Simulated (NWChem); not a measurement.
SiCl2: energy and gradient calculation

The run: energy and gradient calculation of SiCl2. Method and program: MP2/cc-pVTZ, RHF (NWChem 7.3.0).

The geometry comes from this level: PBE0-D4/def2-TZVP.

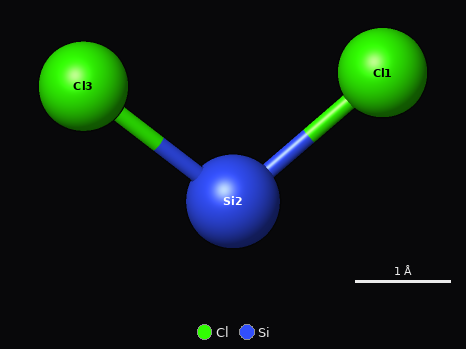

Figure 1. The input geometry (ball-and-stick view, seen at a tilt; atoms are numbered from 1 in the order of the input). Bond lengths as drawn: Cl–Si 2.08 Å.

**Input**
```python
from ase.io import read
from ase.calculators.nwchem import NWChem

molecule = read('sp.xyz')

calc = NWChem(
    label='sp',
    theory='mp2',
    memory='2200 mb',
    basis='cc-pVTZ',
    basispar='spherical bse',
    scf={'nopen': '0', 'rhf': None, 'thresh': '1e-08', 'maxiter': '80'},
    mp2={'freeze': 'core 15', 'tight': None},
)
molecule.calc = calc

forces = molecule.get_forces()
e = molecule.get_potential_energy()
print(f"E = {e:.6f} eV")
print("forces (eV/A):")
for s, f in zip(molecule.symbols, forces):
    print(f"{s:2s} {f[0]:10.5f} {f[1]:10.5f} {f[2]:10.5f}")
```

**File sp.xyz**
```
3
Cl2Si
Cl     0.293800     1.603800     0.338000
Si    -0.770100    -0.010400    -0.422000
Cl     0.476300    -1.593400     0.084000
```

**File sp.nwi**
```
title "sp"

permanent_dir sp

scratch_dir sp

start sp

geometry units angstrom nocenter noautosym noautoz
  Cl 2.9380000000000001e-01 1.6037999999999999e+00 3.3800000000000002e-01
  Si -7.7010000000000001e-01 -1.0400000000000000e-02 -4.2199999999999999e-01
  Cl 4.7630000000000000e-01 -1.5933999999999999e+00 8.4000000000000005e-02
end

memory 2200 mb

basis spherical bse noprint
   * library cc-pVTZ
end

scf
  nopen 0
  rhf
  thresh 1e-08
  maxiter 80
end
mp2
  freeze core 15
  tight
end

task mp2 gradient
```

Run as:
```bash
export ASE_NWCHEM_COMMAND="nwchem PREFIX.nwi > PREFIX.nwo"
python run.py
```

**What the program printed**
```
E = -32885.653640 eV
forces (eV/A):
Cl    0.04232    0.07564    0.03152
Si   -0.09256   -0.00211   -0.05081
Cl    0.05024   -0.07353    0.01933
```

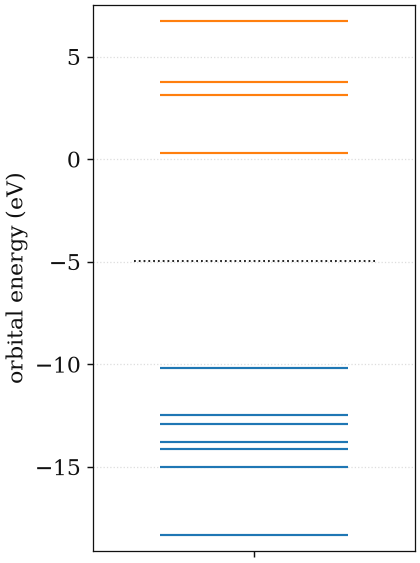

Figure 2. Orbital energies near the frontier (SCF reference); the dotted line parts filled from empty levels, and levels within 0.02 eV of each other stand side by side. Highest filled −10.20 eV, lowest empty 0.32 eV, 10.52 eV apart.

**Results in brief**

- outcome: converged
- total energy: −1208.525490 hartree
- SCF energy: −1208.055212 hartree
- correlation energy: −0.470278 hartree
- basis functions: 102
- largest force: 0.106 eV/Å
- HOMO of the SCF reference: −10.20 eV
- LUMO of the SCF reference: 0.32 eV
- hardware: 1 thread of AMD EPYC (Zen 3), 32 GiB of memory available, shared host
- wall time: 4.6 min
- peak memory: 0.29 GiB
